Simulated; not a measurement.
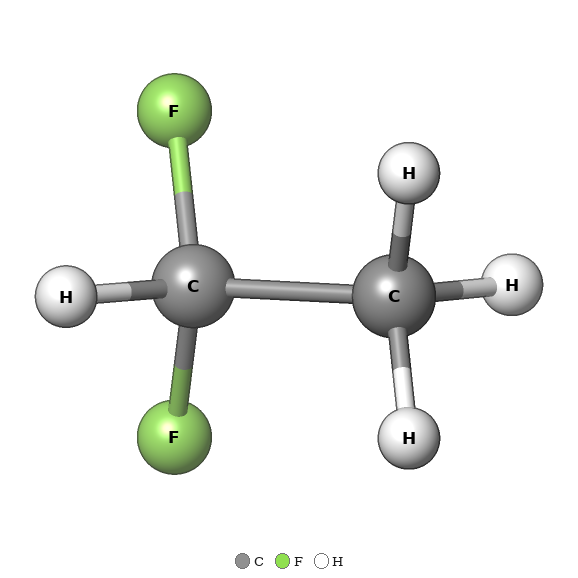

The picture shows a molecular structure as a ball-and-stick model. Every bond is drawn as one stick, whatever its order.

The geometry was computed by an optimisation with PBE0-D4/def2-TZVP.

Identify the structure.

It has 8 atoms: 2 carbon, 4 hydrogen and 2 fluorine (C₂H₄F₂). This geometry has Cs symmetry. Coordination: 2 C tetrahedral.

Run time: the PBE0-D4/def2-TZVP run behind this (8 atoms in its input) took 16 s of wall time on 2 threads (processor not recorded). The program was a development build.
